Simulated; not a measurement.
**Run report: BNH$_{5}$OF$_{3}$, molecular dynamics (part 1 of 4)**

- system: BNH$_{5}$OF$_{3}$
- method: RKS PBE0/def2-SVP

It belongs to a series of runs on one base structure; here: dynamics from the highest image of the converged band.

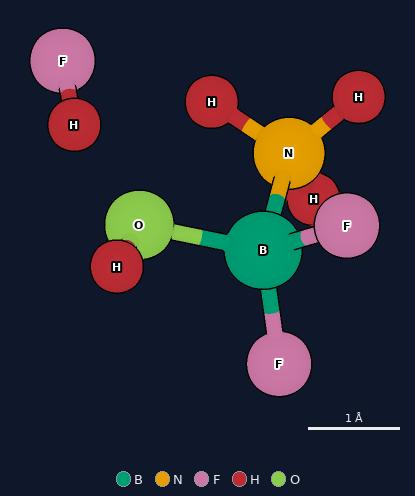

Figure 1. The structure as given in the input (ball-and-stick view, seen at a tilt).

**Summary**

- outcome: finished
- mean temperature over the second half: 193 K
- trajectory: 200 steps, 100 fs
- ensemble: nve
- temperature in the input: 300.0 K
- time step: 0.5 fs
- potential energy (last step): −12429.3564 eV
- mean-field energy (last step): −12429.3564 eV
- largest force (length of the vector) (last step): 1.447 eV/Å
- hardware: 2 threads of Intel Xeon (Granite Rapids), 16 GiB of memory available, shared host
- wall time: 5.2 min (CPU time 10 min)
- peak memory: 0.26 GiB

**Notes**

So short a trajectory is not equilibrated.

**The input**
```yaml
crystal:
  periodic: [false, false, false]
  atoms:
    - { symbol: B, position_ang: [-0.204334, -0.885701, 0.185148] }
    - { symbol: "N", position_ang: [-0.900914, 0.419066, -0.515448] }
    - { symbol: F, position_ang: [-0.116698, -1.852314, -0.792416] }
    - { symbol: F, position_ang: [-1.041057, -1.25664, 1.213242] }
    - { symbol: H, position_ang: [1.401233, 1.046891, 0.338665] }
    - { symbol: O, position_ang: [1.083534, -0.398471, 0.625174] }
    - { symbol: H, position_ang: [-0.270374, 1.239936, -0.441324] }
    - { symbol: F, position_ang: [1.256373, 1.952469, 0.01891] }
    - { symbol: H, position_ang: [-1.08003, 0.219176, -1.499778] }
    - { symbol: H, position_ang: [-1.788444, 0.622358, -0.055412] }
    - { symbol: H, position_ang: [1.660712, -1.106769, 0.923244] }
basis:
  gaussian: { orbitals: def2-SVP }
hamiltonian:
  xc: pbe0
md:
  timestep: 0.5
  n_steps: 200
  ensemble: nve
  temperature: 300.0
  initial_velocities: maxwell_boltzmann
  seed: 11224
```

Run as:
```bash
dft run input.yaml --threads 2 --pin off --max-ram 3072MiB --backend cpu --events-out ev --progress --plain --runs-dir out
```

**The program's output**
```
Engine: dft, x86_64-unknown-linux-gnu
Functional definition: PBE0
  parameter a = 0.25
  parameter kappa = 0.804
  parameter beta = 0.06672455060314922
  exchange = (1 - a)*pbe_x(kappa = kappa, mu = beta*pi^2/3) + a*exact_x
  correlation = pbe_c(beta = beta)
1157 factors; integrals over basis functions are off by at most 4.6e-4 eV
mean field evaluation 1: about -12422.4117 eV, gradient 6.6e1 eV
mean field evaluation 2: about -12419.8243 eV, gradient 7.7e1 eV
mean field evaluation 4: about -12429.3548 eV, gradient 2.0e0 eV
mean field evaluation 8: about -12429.4327 eV, gradient 8.1e-2 eV
mean field evaluation 16: about -12429.4327 eV, gradient 1.1e-5 eV
mean field -12429.43267638 eV, -456.7732258850 hartree, gradient 1.1e-5 eV, S^2 0.000000; 0 other end points of the search recorded, 0 dependent functions left out
the calculation of the forces begins
reference -12429.43269795 eV, -456.7732266776 hartree; 26, 26 occupied and 83, 83 virtual orbitals, 1157 factors
md step     0: t =     0.00 fs  T =   300.0 K  F+E_penalty+E_count = -12429.43267638 eV  E_kin = 0.349002 eV  conserved = -12429.08367439 eV  (26 SCF iters)
these checks for a lower state are left out or cut short: starts, cluster_reference, orbital_swaps, neighbouring_geometries, increment
1157 factors; integrals over basis functions are off by at most 4.2e-4 eV
mean field -12429.42675934 eV, -456.7730084378 hartree, gradient 1.1e-5 eV, S^2 0.000000; 0 other end points of the search recorded, 0 dependent functions left out
the calculation of the forces begins
reference -12429.42678090 eV, -456.7730092299 hartree; 26, 26 occupied and 83, 83 virtual orbitals, 1157 factors
md step     1: t =     0.50 fs  T =   295.0 K  F+E_penalty+E_count = -12429.42675934 eV  E_kin = 0.343175 eV  conserved = -12429.08358441 eV  (30 SCF iters)
[... from here on the SCF iterations and repeated set-up lines of each step are left out, up to the last step ...]
md step     2: t =     1.00 fs  T =   281.5 K  F+E_penalty+E_count = -12429.41070068 eV  E_kin = 0.327443 eV  conserved = -12429.08325733 eV  (30 SCF iters)
md step     3: t =     1.50 fs  T =   263.8 K  F+E_penalty+E_count = -12429.38970782 eV  E_kin = 0.306876 eV  conserved = -12429.08283144 eV  (30 SCF iters)
md step     4: t =     2.00 fs  T =   247.5 K  F+E_penalty+E_count = -12429.37041427 eV  E_kin = 0.287889 eV  conserved = -12429.08252481 eV  (30 SCF iters)
md step     5: t =     2.50 fs  T =   236.4 K  F+E_penalty+E_count = -12429.35756540 eV  E_kin = 0.275067 eV  conserved = -12429.08249885 eV  (30 SCF iters)
md step     6: t =     3.00 fs  T =   231.1 K  F+E_penalty+E_count = -12429.35160297 eV  E_kin = 0.268863 eV  conserved = -12429.08274018 eV  (30 SCF iters)
md step     7: t =     3.50 fs  T =   228.5 K  F+E_penalty+E_count = -12429.34885767 eV  E_kin = 0.265782 eV  conserved = -12429.08307520 eV  (30 SCF iters)
md step     8: t =     4.00 fs  T =   224.2 K  F+E_penalty+E_count = -12429.34413952 eV  E_kin = 0.260837 eV  conserved = -12429.08330232 eV  (30 SCF iters)
md step     9: t =     4.50 fs  T =   215.3 K  F+E_penalty+E_count = -12429.33381824 eV  E_kin = 0.250505 eV  conserved = -12429.08331300 eV  (31 SCF iters)
md step    10: t =     5.00 fs  T =   201.5 K  F+E_penalty+E_count = -12429.31756957 eV  E_kin = 0.234449 eV  conserved = -12429.08312024 eV  (31 SCF iters)
md step    11: t =     5.50 fs  T =   185.2 K  F+E_penalty+E_count = -12429.29826583 eV  E_kin = 0.215448 eV  conserved = -12429.08281796 eV  (31 SCF iters)
md step    12: t =     6.00 fs  T =   170.2 K  F+E_penalty+E_count = -12429.28055926 eV  E_kin = 0.198033 eV  conserved = -12429.08252611 eV  (31 SCF iters)
md step    13: t =     6.50 fs  T =   160.4 K  F+E_penalty+E_count = -12429.26899178 eV  E_kin = 0.186641 eV  conserved = -12429.08235079 eV  (31 SCF iters)
md step    14: t =     7.00 fs  T =   158.1 K  F+E_penalty+E_count = -12429.26630159 eV  E_kin = 0.183946 eV  conserved = -12429.08235594 eV  (23 SCF iters)
md step    15: t =     7.50 fs  T =   163.2 K  F+E_penalty+E_count = -12429.27239926 eV  E_kin = 0.189853 eV  conserved = -12429.08254603 eV  (31 SCF iters)
md step    16: t =     8.00 fs  T =   173.2 K  F+E_penalty+E_count = -12429.28429849 eV  E_kin = 0.201435 eV  conserved = -12429.08286318 eV  (31 SCF iters)
md step    17: t =     8.50 fs  T =   183.8 K  F+E_penalty+E_count = -12429.29704593 eV  E_kin = 0.213845 eV  conserved = -12429.08320104 eV  (27 SCF iters)
md step    18: t =     9.00 fs  T =   190.8 K  F+E_penalty+E_count = -12429.30541460 eV  E_kin = 0.221980 eV  conserved = -12429.08343431 eV  (31 SCF iters)
md step    19: t =     9.50 fs  T =   191.2 K  F+E_penalty+E_count = -12429.30587539 eV  E_kin = 0.222415 eV  conserved = -12429.08346029 eV  (31 SCF iters)
md step    20: t =    10.00 fs  T =   184.7 K  F+E_penalty+E_count = -12429.29816122 eV  E_kin = 0.214910 eV  conserved = -12429.08325163 eV  (31 SCF iters)
md step    21: t =    10.50 fs  T =   174.3 K  F+E_penalty+E_count = -12429.28561441 eV  E_kin = 0.202718 eV  conserved = -12429.08289690 eV  (31 SCF iters)
md step    22: t =    11.00 fs  T =   164.3 K  F+E_penalty+E_count = -12429.27374996 eV  E_kin = 0.191167 eV  conserved = -12429.08258309 eV  (31 SCF iters)
md step    23: t =    11.50 fs  T =   158.9 K  F+E_penalty+E_count = -12429.26738778 eV  E_kin = 0.184897 eV  conserved = -12429.08249081 eV  (31 SCF iters)
md step    24: t =    12.00 fs  T =   159.3 K  F+E_penalty+E_count = -12429.26794242 eV  E_kin = 0.185276 eV  conserved = -12429.08266658 eV  (31 SCF iters)
md step    25: t =    12.50 fs  T =   163.1 K  F+E_penalty+E_count = -12429.27273088 eV  E_kin = 0.189743 eV  conserved = -12429.08298809 eV  (31 SCF iters)
md step    26: t =    13.00 fs  T =   166.3 K  F+E_penalty+E_count = -12429.27677889 eV  E_kin = 0.193516 eV  conserved = -12429.08326272 eV  (31 SCF iters)
md step    27: t =    13.50 fs  T =   165.4 K  F+E_penalty+E_count = -12429.27574018 eV  E_kin = 0.192387 eV  conserved = -12429.08335347 eV  (31 SCF iters)
md step    28: t =    14.00 fs  T =   158.9 K  F+E_penalty+E_count = -12429.26804974 eV  E_kin = 0.184814 eV  conserved = -12429.08323569 eV  (31 SCF iters)
md step    29: t =    14.50 fs  T =   148.2 K  F+E_penalty+E_count = -12429.25539538 eV  E_kin = 0.172421 eV  conserved = -12429.08297437 eV  (31 SCF iters)
md step    30: t =    15.00 fs  T =   136.8 K  F+E_penalty+E_count = -12429.24176362 eV  E_kin = 0.159087 eV  conserved = -12429.08267632 eV  (31 SCF iters)
md step    31: t =    15.50 fs  T =   128.4 K  F+E_penalty+E_count = -12429.23178821 eV  E_kin = 0.149342 eV  conserved = -12429.08244594 eV  (31 SCF iters)
md step    32: t =    16.00 fs  T =   126.1 K  F+E_penalty+E_count = -12429.22907843 eV  E_kin = 0.146719 eV  conserved = -12429.08235946 eV  (31 SCF iters)
md step    33: t =    16.50 fs  T =   131.1 K  F+E_penalty+E_count = -12429.23499238 eV  E_kin = 0.152546 eV  conserved = -12429.08244631 eV  (31 SCF iters)
md step    34: t =    17.00 fs  T =   142.2 K  F+E_penalty+E_count = -12429.24816567 eV  E_kin = 0.165484 eV  conserved = -12429.08268151 eV  (31 SCF iters)
md step    35: t =    17.50 fs  T =   156.4 K  F+E_penalty+E_count = -12429.26491700 eV  E_kin = 0.181925 eV  conserved = -12429.08299158 eV  (27 SCF iters)
md step    36: t =    18.00 fs  T =   169.5 K  F+E_penalty+E_count = -12429.28043207 eV  E_kin = 0.197160 eV  conserved = -12429.08327222 eV  (31 SCF iters)
md step    37: t =    18.50 fs  T =   178.0 K  F+E_penalty+E_count = -12429.29043372 eV  E_kin = 0.207019 eV  conserved = -12429.08341433 eV  (31 SCF iters)
md step    38: t =    19.00 fs  T =   180.1 K  F+E_penalty+E_count = -12429.29288188 eV  E_kin = 0.209536 eV  conserved = -12429.08334549 eV  (31 SCF iters)
md step    39: t =    19.50 fs  T =   177.0 K  F+E_penalty+E_count = -12429.28903880 eV  E_kin = 0.205958 eV  conserved = -12429.08308086 eV  (31 SCF iters)
md step    40: t =    20.00 fs  T =   172.3 K  F+E_penalty+E_count = -12429.28313757 eV  E_kin = 0.200387 eV  conserved = -12429.08275055 eV  (31 SCF iters)
md step    41: t =    20.50 fs  T =   170.0 K  F+E_penalty+E_count = -12429.28032331 eV  E_kin = 0.197774 eV  conserved = -12429.08254944 eV  (31 SCF iters)
md step    42: t =    21.00 fs  T =   172.9 K  F+E_penalty+E_count = -12429.28369529 eV  E_kin = 0.201085 eV  conserved = -12429.08261004 eV  (31 SCF iters)
md step    43: t =    21.50 fs  T =   180.0 K  F+E_penalty+E_count = -12429.29233623 eV  E_kin = 0.209438 eV  conserved = -12429.08289843 eV  (31 SCF iters)
md step    44: t =    22.00 fs  T =   187.9 K  F+E_penalty+E_count = -12429.30181885 eV  E_kin = 0.218579 eV  conserved = -12429.08323988 eV  (31 SCF iters)
md step    45: t =    22.50 fs  T =   192.0 K  F+E_penalty+E_count = -12429.30682610 eV  E_kin = 0.223380 eV  conserved = -12429.08344643 eV  (31 SCF iters)
md step    46: t =    23.00 fs  T =   189.6 K  F+E_penalty+E_count = -12429.30403086 eV  E_kin = 0.220605 eV  conserved = -12429.08342631 eV  (30 SCF iters)
md step    47: t =    23.50 fs  T =   180.8 K  F+E_penalty+E_count = -12429.29358288 eV  E_kin = 0.210378 eV  conserved = -12429.08320439 eV  (30 SCF iters)
md step    48: t =    24.00 fs  T =   168.4 K  F+E_penalty+E_count = -12429.27880800 eV  E_kin = 0.195927 eV  conserved = -12429.08288052 eV  (31 SCF iters)
md step    49: t =    24.50 fs  T =   156.5 K  F+E_penalty+E_count = -12429.26468893 eV  E_kin = 0.182112 eV  conserved = -12429.08257742 eV  (31 SCF iters)
md step    50: t =    25.00 fs  T =   149.2 K  F+E_penalty+E_count = -12429.25593645 eV  E_kin = 0.173537 eV  conserved = -12429.08239955 eV  (31 SCF iters)
md step    51: t =    25.50 fs  T =   148.6 K  F+E_penalty+E_count = -12429.25532531 eV  E_kin = 0.172921 eV  conserved = -12429.08240444 eV  (31 SCF iters)
md step    52: t =    26.00 fs  T =   154.9 K  F+E_penalty+E_count = -12429.26277317 eV  E_kin = 0.180186 eV  conserved = -12429.08258760 eV  (31 SCF iters)
md step    53: t =    26.50 fs  T =   165.5 K  F+E_penalty+E_count = -12429.27541310 eV  E_kin = 0.192529 eV  conserved = -12429.08288380 eV  (27 SCF iters)
md step    54: t =    27.00 fs  T =   176.6 K  F+E_penalty+E_count = -12429.28863404 eV  E_kin = 0.205448 eV  conserved = -12429.08318569 eV  (31 SCF iters)
md step    55: t =    27.50 fs  T =   184.3 K  F+E_penalty+E_count = -12429.29779488 eV  E_kin = 0.214422 eV  conserved = -12429.08337267 eV  (31 SCF iters)
md step    56: t =    28.00 fs  T =   186.3 K  F+E_penalty+E_count = -12429.30011926 eV  E_kin = 0.216766 eV  conserved = -12429.08335297 eV  (31 SCF iters)
md step    57: t =    28.50 fs  T =   183.1 K  F+E_penalty+E_count = -12429.29607906 eV  E_kin = 0.212962 eV  conserved = -12429.08311729 eV  (31 SCF iters)
md step    58: t =    29.00 fs  T =   177.7 K  F+E_penalty+E_count = -12429.28944770 eV  E_kin = 0.206671 eV  conserved = -12429.08277648 eV  (31 SCF iters)
md step    59: t =    29.50 fs  T =   174.5 K  F+E_penalty+E_count = -12429.28552388 eV  E_kin = 0.202995 eV  conserved = -12429.08252864 eV  (31 SCF iters)
md step    60: t =    30.00 fs  T =   176.7 K  F+E_penalty+E_count = -12429.28810511 eV  E_kin = 0.205567 eV  conserved = -12429.08253812 eV  (31 SCF iters)
md step    61: t =    30.50 fs  T =   184.1 K  F+E_penalty+E_count = -12429.29702973 eV  E_kin = 0.214219 eV  conserved = -12429.08281067 eV  (31 SCF iters)
md step    62: t =    31.00 fs  T =   193.3 K  F+E_penalty+E_count = -12429.30809235 eV  E_kin = 0.224906 eV  conserved = -12429.08318652 eV  (31 SCF iters)
md step    63: t =    31.50 fs  T =   199.4 K  F+E_penalty+E_count = -12429.31542948 eV  E_kin = 0.231970 eV  conserved = -12429.08345957 eV  (31 SCF iters)
md step    64: t =    32.00 fs  T =   198.7 K  F+E_penalty+E_count = -12429.31465699 eV  E_kin = 0.231151 eV  conserved = -12429.08350578 eV  (30 SCF iters)
md step    65: t =    32.50 fs  T =   190.4 K  F+E_penalty+E_count = -12429.30484681 eV  E_kin = 0.221522 eV  conserved = -12429.08332510 eV  (30 SCF iters)
md step    66: t =    33.00 fs  T =   176.7 K  F+E_penalty+E_count = -12429.28862266 eV  E_kin = 0.205615 eV  conserved = -12429.08300802 eV  (31 SCF iters)
md step    67: t =    33.50 fs  T =   161.7 K  F+E_penalty+E_count = -12429.27081353 eV  E_kin = 0.188135 eV  conserved = -12429.08267840 eV  (31 SCF iters)
md step    68: t =    34.00 fs  T =   149.6 K  F+E_penalty+E_count = -12429.25652419 eV  E_kin = 0.174077 eV  conserved = -12429.08244669 eV  (31 SCF iters)
md step    69: t =    34.50 fs  T =   143.5 K  F+E_penalty+E_count = -12429.24937657 eV  E_kin = 0.166997 eV  conserved = -12429.08238001 eV  (23 SCF iters)
md step    70: t =    35.00 fs  T =   144.4 K  F+E_penalty+E_count = -12429.25042721 eV  E_kin = 0.167940 eV  conserved = -12429.08248744 eV  (23 SCF iters)
md step    71: t =    35.50 fs  T =   150.7 K  F+E_penalty+E_count = -12429.25800610 eV  E_kin = 0.175284 eV  conserved = -12429.08272232 eV  (27 SCF iters)
md step    72: t =    36.00 fs  T =   159.4 K  F+E_penalty+E_count = -12429.26845429 eV  E_kin = 0.185457 eV  conserved = -12429.08299736 eV  (31 SCF iters)
md step    73: t =    36.50 fs  T =   167.0 K  F+E_penalty+E_count = -12429.27752124 eV  E_kin = 0.194315 eV  conserved = -12429.08320616 eV  (31 SCF iters)
md step    74: t =    37.00 fs  T =   170.9 K  F+E_penalty+E_count = -12429.28204782 eV  E_kin = 0.198793 eV  conserved = -12429.08325453 eV  (31 SCF iters)
md step    75: t =    37.50 fs  T =   170.5 K  F+E_penalty+E_count = -12429.28141962 eV  E_kin = 0.198317 eV  conserved = -12429.08310235 eV  (31 SCF iters)
md step    76: t =    38.00 fs  T =   167.9 K  F+E_penalty+E_count = -12429.27812031 eV  E_kin = 0.195314 eV  conserved = -12429.08280679 eV  (31 SCF iters)
md step    77: t =    38.50 fs  T =   167.0 K  F+E_penalty+E_count = -12429.27676750 eV  E_kin = 0.194242 eV  conserved = -12429.08252560 eV  (31 SCF iters)
md step    78: t =    39.00 fs  T =   171.3 K  F+E_penalty+E_count = -12429.28167374 eV  E_kin = 0.199235 eV  conserved = -12429.08243878 eV  (31 SCF iters)
md step    79: t =    39.50 fs  T =   181.8 K  F+E_penalty+E_count = -12429.29414212 eV  E_kin = 0.211518 eV  conserved = -12429.08262377 eV  (31 SCF iters)
md step    80: t =    40.00 fs  T =   196.3 K  F+E_penalty+E_count = -12429.31132219 eV  E_kin = 0.228330 eV  conserved = -12429.08299246 eV  (31 SCF iters)
md step    81: t =    40.50 fs  T =   209.9 K  F+E_penalty+E_count = -12429.32753531 eV  E_kin = 0.244182 eV  conserved = -12429.08335298 eV  (31 SCF iters)
md step    82: t =    41.00 fs  T =   218.0 K  F+E_penalty+E_count = -12429.33716817 eV  E_kin = 0.253631 eV  conserved = -12429.08353732 eV  (31 SCF iters)
md step    83: t =    41.50 fs  T =   218.2 K  F+E_penalty+E_count = -12429.33726738 eV  E_kin = 0.253783 eV  conserved = -12429.08348430 eV  (31 SCF iters)
md step    84: t =    42.00 fs  T =   210.9 K  F+E_penalty+E_count = -12429.32855131 eV  E_kin = 0.245310 eV  conserved = -12429.08324093 eV  (31 SCF iters)
md step    85: t =    42.50 fs  T =   199.3 K  F+E_penalty+E_count = -12429.31474320 eV  E_kin = 0.231826 eV  conserved = -12429.08291673 eV  (31 SCF iters)
md step    86: t =    43.00 fs  T =   187.6 K  F+E_penalty+E_count = -12429.30088107 eV  E_kin = 0.218248 eV  conserved = -12429.08263310 eV  (31 SCF iters)
md step    87: t =    43.50 fs  T =   179.6 K  F+E_penalty+E_count = -12429.29140449 eV  E_kin = 0.208921 eV  conserved = -12429.08248304 eV  (31 SCF iters)
md step    88: t =    44.00 fs  T =   177.2 K  F+E_penalty+E_count = -12429.28867092 eV  E_kin = 0.206164 eV  conserved = -12429.08250666 eV  (31 SCF iters)
md step    89: t =    44.50 fs  T =   180.2 K  F+E_penalty+E_count = -12429.29230890 eV  E_kin = 0.209624 eV  conserved = -12429.08268442 eV  (26 SCF iters)
md step    90: t =    45.00 fs  T =   186.2 K  F+E_penalty+E_count = -12429.29952994 eV  E_kin = 0.216584 eV  conserved = -12429.08294570 eV  (31 SCF iters)
md step    91: t =    45.50 fs  T =   191.8 K  F+E_penalty+E_count = -12429.30626295 eV  E_kin = 0.223075 eV  conserved = -12429.08318811 eV  (31 SCF iters)
md step    92: t =    46.00 fs  T =   193.8 K  F+E_penalty+E_count = -12429.30879984 eV  E_kin = 0.225497 eV  conserved = -12429.08330271 eV  (31 SCF iters)
md step    93: t =    46.50 fs  T =   191.1 K  F+E_penalty+E_count = -12429.30550782 eV  E_kin = 0.222296 eV  conserved = -12429.08321223 eV  (31 SCF iters)
md step    94: t =    47.00 fs  T =   184.8 K  F+E_penalty+E_count = -12429.29796414 eV  E_kin = 0.215038 eV  conserved = -12429.08292663 eV  (31 SCF iters)
md step    95: t =    47.50 fs  T =   178.9 K  F+E_penalty+E_count = -12429.29070763 eV  E_kin = 0.208133 eV  conserved = -12429.08257490 eV  (31 SCF iters)
md step    96: t =    48.00 fs  T =   177.8 K  F+E_penalty+E_count = -12429.28918673 eV  E_kin = 0.206825 eV  conserved = -12429.08236215 eV  (31 SCF iters)
md step    97: t =    48.50 fs  T =   184.1 K  F+E_penalty+E_count = -12429.29664083 eV  E_kin = 0.214202 eV  conserved = -12429.08243885 eV  (31 SCF iters)
md step    98: t =    49.00 fs  T =   196.9 K  F+E_penalty+E_count = -12429.31186579 eV  E_kin = 0.229086 eV  conserved = -12429.08278001 eV  (31 SCF iters)
md step    99: t =    49.50 fs  T =   211.8 K  F+E_penalty+E_count = -12429.32958946 eV  E_kin = 0.246390 eV  conserved = -12429.08319971 eV  (31 SCF iters)
md step   100: t =    50.00 fs  T =   223.3 K  F+E_penalty+E_count = -12429.34326572 eV  E_kin = 0.259782 eV  conserved = -12429.08348354 eV  (31 SCF iters)
md step   101: t =    50.50 fs  T =   227.6 K  F+E_penalty+E_count = -12429.34834203 eV  E_kin = 0.264823 eV  conserved = -12429.08351877 eV  (31 SCF iters)
md step   102: t =    51.00 fs  T =   224.1 K  F+E_penalty+E_count = -12429.34406024 eV  E_kin = 0.260732 eV  conserved = -12429.08332780 eV  (31 SCF iters)
md step   103: t =    51.50 fs  T =   215.1 K  F+E_penalty+E_count = -12429.33320367 eV  E_kin = 0.250181 eV  conserved = -12429.08302276 eV  (31 SCF iters)
```
